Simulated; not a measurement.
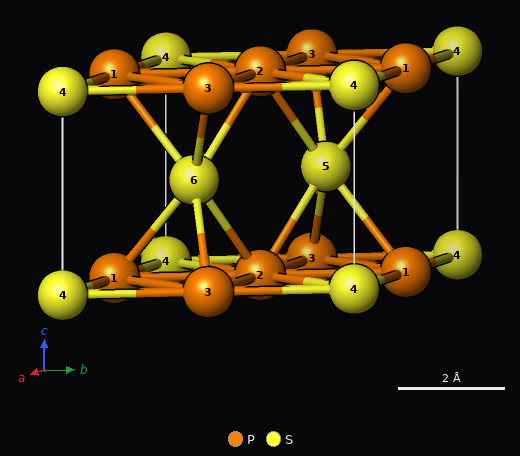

Figure 1. The input geometry (ball-and-stick view of the cell of the calculation, seen at an oblique angle; atoms are numbered from 1 in the order of the input). Near neighbours in the crystal (not all of them lie inside the picture): P has 4 P at 2.79 Å and 6 S at 2.52 to 2.79 Å; S has 6 P at 2.52 to 2.79 Å.

## Single-point calculation of PS

System: PS (P6/mmm, 6 atoms in the cell).
Method: DFT, PBE, plane waves, PAW.

The structure was built on a prototype by a generator; it need not be a known phase.

## Input
```yaml
crystal:
  lattice:
    - [5.5826969408, 0.0, 0.0]
    - [-2.7913484704, 4.8347573724, 0.0]
    - [0.0, 0.0, 3.8735670567]
  atoms:
    - { symbol: P, position: [0.5, 0.0, 0.0] }
    - { symbol: P, position: [0.5, 0.5, 0.0] }
    - { symbol: P, position: [0.0, 0.5, 0.0] }
    - { symbol: S, position: [0.0, 0.0, 0.0] }
    - { symbol: S, position: [0.3333333333, 0.6666666667, 0.5] }
    - { symbol: S, position: [0.6666666667, 0.3333333333, 0.5] }
basis:
  ecutwfc: 420
kpoints:
  mp_grid: { grid: [12, 12, 10], kspacing: 0.3 }
hamiltonian:
  xc: pbe
scf:
  occupations: { method: gaussian, width: 0.1 }
  max_iter: 50
output:
  forces: true
  eigenvalues: true
  stress: true
```

Command:
```bash
dft run input.yaml --threads 1 --pin off --max-ram 2560MiB --backend cpu --events-out ev --progress --plain --runs-dir out
```

## The program's output
```
Error: invalid value for `kpoints.mp_grid.kspacing`: mutually exclusive with `grid` — set one or the other
```

## Outcome

- outcome: refused by the program
- space group (tolerance 0.01 Å): P6/mmm (191)
- hardware: 1 thread of Intel Xeon @ 2.50GHz (Skylake/Cascade Lake), 128 GiB of memory available, shared host

The input was spoiled on purpose: a mesh with a zero or a mesh and a spacing (`kpoints.mp_grid.kspacing`). The program refused the input: “invalid value for `kpoints.mp_grid.kspacing`: mutually exclusive with `grid` — set one or the other”

Cost: the run behind this (6 atoms in its input) lasted 0.1 s of wall time on one thread of Intel Xeon Platinum 8259CL (Skylake/Cascade Lake). The machine was shared, so the time is rough. The program was a development build.
